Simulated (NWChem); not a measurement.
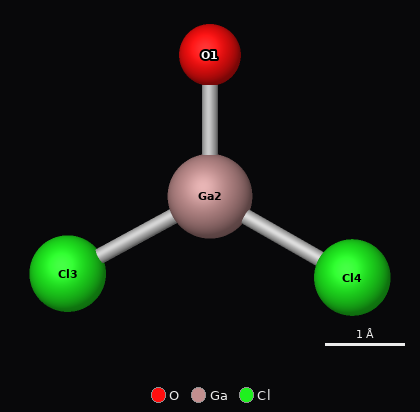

Figure 1. The input geometry (ball-and-stick view, seen at a tilt; atoms are numbered from 1 in the order of the input). Sticks mark near contacts.

# Run report: GaCl$_{2}$O (charge +1), geometry relaxation (part 1 of 3)

GaCl$_{2}$O, charge +1, computed with HF/6-31G*, RHF (NWChem 7.3.0).

The run did not end well. The geometry comes from this level: PBE0-D4/def2-TZVP.

### Log
```
Northwest Computational Chemistry Package (NWChem) 7.3.0
             --------------------------------------------------------

           Job information
           ---------------

    nwchem branch   = 7.3.0
    use scalapack   = T
    input           = run.nw
    prefix          = run.
    data base       = ./run.db
    status          = startup
    nproc           =        1

           Memory information
           ------------------

    heap     =     72089600 doubles =      550.0 Mbytes
    stack    =     72089597 doubles =      550.0 Mbytes
    global   =    144179200 doubles =     1100.0 Mbytes (distinct from heap & stack)
    total    =    288358397 doubles =     2200.0 Mbytes
    verify   = yes
    hardfail = no

           Directory information
           ---------------------

  0 permanent = .
  0 scratch   = .

                                NWChem Input Module
                                -------------------

 Scaling coordinates for geometry "geometry" by  1.889725989
 (inverse scale =  0.529177249)

          ------
          auto-z
          ------
  Looking for out-of-plane bends
  no constraints, skipping    0.0000000000000000
  no constraints, skipping    0.0000000000000000

                             Geometry "geometry" -> ""
                             -------------------------

 Output coordinates in angstroms (scale by  1.889725989 to convert to a.u.)

  No.       Tag          Charge          X              Y              Z
 ---- ---------------- ---------- -------------- -------------- --------------
    1 O                    8.0000     0.81847260     1.19670274     1.47203425
    2 Ga                  31.0000     0.10797260     0.15790274     0.19413425
    3 Cl                  17.0000     0.83257260    -1.81189726    -0.02096575
    4 Cl                  17.0000    -1.41462740     0.96080274    -1.02576575

      Atomic Mass
      -----------

      O                 15.994910
      Ga                68.925700
      Cl                34.968850

 Effective nuclear repulsion energy (a.u.)     421.6329841409

            Nuclear Dipole moment (a.u.)
            ----------------------------
        X                 Y               Z
 ---------------- ---------------- ----------------
    -0.0000000000     0.0000000000     0.0000000000

                                Z-matrix (autoz)
                                --------

 Units are Angstrom for bonds and degrees for angles

      Type          Name      I     J     K     L     M      Value
      ----------- --------  ----- ----- ----- ----- ----- ----------
    1 Stretch                  1     2                       1.79358
    2 Stretch                  2     3                       2.10984
    3 Stretch                  2     4                       2.10977
    4 Bend                     1     2     3               118.51074
    5 Bend                     1     2     4               118.51853
    6 Bend                     3     2     4               122.97073
    7 Torsion                  1     2     3     4         179.99243
    8 Torsion                  1     2     4     3        -179.99242
    9 Torsion                  3     2     1     4        -179.99277
   10 Torsion                  1     4     2     3         179.99242
   11 Torsion                  3     1     2     4         179.99277
   12 Torsion                  1     3     2     4        -179.99243

            XYZ format geometry
            -------------------
     4
 geometry
 O                     0.81847260     1.19670274     1.47203425
 Ga                    0.10797260     0.15790274     0.19413425
 Cl                    0.83257260    -1.81189726    -0.02096575
 Cl                   -1.41462740     0.96080274    -1.02576575

 ==============================================================================
                                internuclear distances
 ------------------------------------------------------------------------------
       center one      |      center two      | atomic units |  angstroms
 ------------------------------------------------------------------------------
    2 Ga               |   1 O                |     3.38938  |     1.79358
    3 Cl               |   2 Ga               |     3.98702  |     2.10984
    4 Cl               |   2 Ga               |     3.98688  |     2.10977
 ------------------------------------------------------------------------------
                         number of included internuclear distances:          3
 ==============================================================================

 ==============================================================================
                                 internuclear angles
 ------------------------------------------------------------------------------
        center 1       |       center 2       |       center 3       |  degrees
 ------------------------------------------------------------------------------
    1 O                |   2 Ga               |   3 Cl               |   118.51
    1 O                |   2 Ga               |   4 Cl               |   118.52
    3 Cl               |   2 Ga               |   4 Cl               |   122.97
 ------------------------------------------------------------------------------
                            number of included internuclear angles:          3
 ==============================================================================

 Summary of "ao basis" -> "" (spherical)
 ------------------------------------------------------------------------------
       Tag                 Description            Shells   Functions and Types
 ---------------- ------------------------------  ------  ---------------------
 *                           6-31G*                   on all atoms

                           NWChem Geometry Optimization
                           ----------------------------

  no constraints, skipping    0.0000000000000000
 maximum gradient threshold         (gmax) =   0.000450
 rms gradient threshold             (grms) =   0.000300
 maximum cartesian step threshold   (xmax) =   0.001800
 rms cartesian step threshold       (xrms) =   0.001200
 fixed trust radius                (trust) =   0.300000
 maximum step size to saddle      (sadstp) =   0.100000
 energy precision                  (eprec) =   1.0D-07
 maximum number of steps          (nptopt) =   60
 initial hessian option           (inhess) =    0
 line search option               (linopt) =    1
 hessian update option            (modupd) =    1
 saddle point option              (modsad) =    0
 initial eigen-mode to follow     (moddir) =    0
 initial variable to follow       (vardir) =    0
 follow first negative mode     (firstneg) =    T
 apply conjugacy                    (opcg) =    F
 source of zmatrix                         =   autoz

          -------------------
          Energy Minimization
          -------------------

 Names of Z-matrix variables
    1              2              3              4              5
    6              7              8              9             10
   11             12

 Variables with the same non-blank name are constrained to be equal

 Using diagonal initial Hessian
 Scaling for Hessian diagonals: bonds = 1.00  angles = 0.25  torsions = 0.10

          --------
          Step   0
          --------

                         Geometry "geometry" -> "geometry"
                         ---------------------------------

 Output coordinates in angstroms (scale by  1.889725989 to convert to a.u.)

  No.       Tag          Charge          X              Y              Z
 ---- ---------------- ---------- -------------- -------------- --------------
    1 O                    8.0000     0.81847260     1.19670274     1.47203425
    2 Ga                  31.0000     0.10797260     0.15790274     0.19413425
    3 Cl                  17.0000     0.83257260    -1.81189726    -0.02096575
    4 Cl                  17.0000    -1.41462740     0.96080274    -1.02576575

      Atomic Mass
      -----------

      O                 15.994910
      Ga                68.925700
      Cl                34.968850

 Effective nuclear repulsion energy (a.u.)     421.6329841409

            Nuclear Dipole moment (a.u.)
            ----------------------------
        X                 Y               Z
 ---------------- ---------------- ----------------
    -0.0000000000     0.0000000000     0.0000000000

                      Basis "ao basis" -> "ao basis" (spherical)
                      -----
  [basis functions not shown]

 Summary of "ao basis" -> "ao basis" (spherical)
 ------------------------------------------------------------------------------
       Tag                 Description            Shells   Functions and Types
 ---------------- ------------------------------  ------  ---------------------
 O                           6-31G*                  6       14   3s2p1d
 Ga                          6-31G*                 12       32   5s4p3d
 Cl                          6-31G*                  8       18   4s3p1d

                                 NWChem SCF Module
                                 -----------------

  ao basis        = "ao basis"
  functions       =    82
  atoms           =     4
  closed shells   =    36
  open shells     =     0
  charge          =   1.00
  wavefunction    = RHF
  input vectors   = atomic
  output vectors  = ./run.movecs
  use symmetry    = F
  symmetry adapt  = F

 Forming initial guess at       0.1s

 Starting SCF solution at       1.9s

       Final RHF  results
       ------------------

         Total SCF energy =  -2916.367813806512
      One-electron energy =  -4879.607778814639
      Two-electron energy =   1541.606980867205
 Nuclear repulsion energy =    421.632984140922

        Time for solution =     84.1s

                              NWChem Gradients Module
                              -----------------------

                         RHF ENERGY GRADIENTS

    atom               coordinates                        gradient
                 x          y          z           x          y          z
   1 O       1.546689   2.261440   2.781741   -0.031037  -0.045374  -0.055821
   2 Ga      0.204039   0.298393   0.366861    0.044577   0.065203   0.080182
   3 Cl      1.573334  -3.423989  -0.039620   -0.002801  -0.014818  -0.010409
   4 Cl     -2.673258   1.815654  -1.938416   -0.010738  -0.005011  -0.013952

  no constraints, skipping    0.0000000000000000

@ ---- ---------------- -------- -------- -------- -------- -------- --------
@    0   -2916.36781381  0.0D+00  0.07835  0.02406  0.00000  0.00000    104.6

                                Z-matrix (autoz)
                                --------

 Units are Angstrom for bonds and degrees for angles

      Type          Name      I     J     K     L     M      Value     Gradient
      ----------- --------  ----- ----- ----- ----- ----- ---------- ----------
    1 Stretch                  1     2                       1.79358   -0.07835
    2 Stretch                  2     3                       2.10984    0.01393
    3 Stretch                  2     4                       2.10977    0.01391
    4 Bend                     1     2     3               118.51074    0.00837
    5 Bend                     1     2     4               118.51853    0.00837
    6 Bend                     3     2     4               122.97073   -0.01674
    7 Torsion                  1     2     3     4         179.99243    0.00000
    8 Torsion                  1     2     4     3        -179.99242   -0.00000
    9 Torsion                  3     2     1     4        -179.99277    0.00000
   10 Torsion                  1     4     2     3         179.99242    0.00000
   11 Torsion                  3     1     2     4         179.99277   -0.00000
   12 Torsion                  1     3     2     4        -179.99243   -0.00000

  no constraints, skipping    0.0000000000000000
  no constraints, skipping    0.0000000000000000
  no constraints, skipping    0.0000000000000000
  no constraints, skipping    0.0000000000000000
  no constraints, skipping    0.0000000000000000
                                 NWChem SCF Module
                                 -----------------

  ao basis        = "ao basis"
  functions       =    82
  atoms           =     4
  closed shells   =    36
  open shells     =     0
  charge          =   1.00
  wavefunction    = RHF
  input vectors   = ./run.movecs
  output vectors  = ./run.movecs
  use symmetry    = F
  symmetry adapt  = F

 Forming initial guess at     104.7s

 Starting SCF solution at     104.7s

       Final RHF  results
       ------------------

         Total SCF energy =  -2916.384068321225
      One-electron energy =  -4874.877023381937
      Two-electron energy =   1539.323180681238
 Nuclear repulsion energy =    419.169774379473

        Time for solution =     47.0s

 Line search:
     step= 1.00 grad=-2.0D-02 hess= 3.3D-03 energy=  -2916.384068 mode=downhill
 new step= 2.94                   predicted energy=  -2916.396620
  no constraints, skipping    0.0000000000000000
  no constraints, skipping    0.0000000000000000
  no constraints, skipping    0.0000000000000000
  no constraints, skipping    0.0000000000000000
  no constraints, skipping    0.0000000000000000
  no constraints, skipping    0.0000000000000000
  no constraints, skipping    0.0000000000000000
  no constraints, skipping    0.0000000000000000

          --------
          Step   1
          --------

                         Geometry "geometry" -> "geometry"
                         ---------------------------------

 Output coordinates in angstroms (scale by  1.889725989 to convert to a.u.)

  No.       Tag          Charge          X              Y              Z
 ---- ---------------- ---------- -------------- -------------- --------------
    1 O                    8.0000     0.83473681     1.22036500     1.50122765
    2 Ga                  31.0000     0.01717788     0.02515624     0.03086911
    3 Cl                  17.0000     0.92594929    -1.82653422     0.07118642
    4 Cl                  17.0000    -1.43347356     1.08452394    -0.98384620

      Atomic Mass
      -----------

      O                 15.994910
      Ga                68.925700
      Cl                34.968850

 Effective nuclear repulsion energy (a.u.)     415.9751464808

            Nuclear Dipole moment (a.u.)
            ----------------------------
        X                 Y               Z
 ---------------- ---------------- ----------------
    -2.6786941387    -3.9143999364    -4.8158768374

                                 NWChem SCF Module
                                 -----------------

  ao basis        = "ao basis"
  functions       =    82
  atoms           =     4
  closed shells   =    36
  open shells     =     0
  charge          =   1.00
  wavefunction    = RHF
  input vectors   = ./run.movecs
  output vectors  = ./run.movecs
  use symmetry    = F
  symmetry adapt  = F

 Forming initial guess at     151.7s

 Starting SCF solution at     151.7s

       Final RHF  results
       ------------------

         Total SCF energy =  -2916.401219859955
      One-electron energy =  -4868.712173381287
      Two-electron energy =   1536.335807040530
 Nuclear repulsion energy =    415.975146480802

        Time for solution =     45.3s
```

Run time: the NWChem run behind this (4 atoms in its input) was stopped at its time limit after 13 min of wall time on one thread of Intel Xeon Platinum 8259CL (Skylake/Cascade Lake). Launch command: `nwchem run.nw > run.out`. The host was shared, so the time is rough.
